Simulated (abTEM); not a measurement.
# Ti₃Sn along [001]: contrast against defocus

Ti₃Sn, cubic, space group Pm3̄m (No. 221), with a = 4.165 Å. Simulated picture (abTEM, multislice) for a parallel beam of 200 keV electrons through 12 Å of crystal, with a spherical aberration of −8.0 µm and a 35 mrad aperture. Underfocus counts as positive. On the right, the intensity at the marked columns in five pictures at separate settings of the focus.

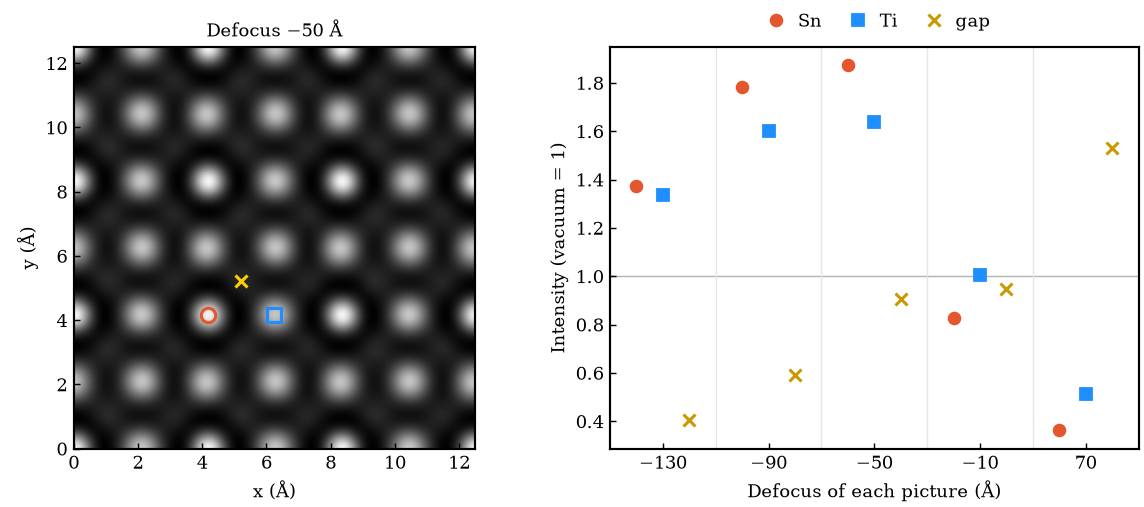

The Sn column is dark at a defocus of 70 Å (0.36 of the vacuum level) and bright at −50 Å (1.87). So a spot's brightness alone doesn't tell whether an atom sits there. In the picture shown, the darkest of these places is the gap between the columns (0.90) and the brightest the Sn column (1.87). The run says nothing on whether this crystal structure is the stable one.

The run (abTEM, HRTEM image, Ti3Sn) took 7.2 s on 1 thread of Arm Neoverse N1, shared host.
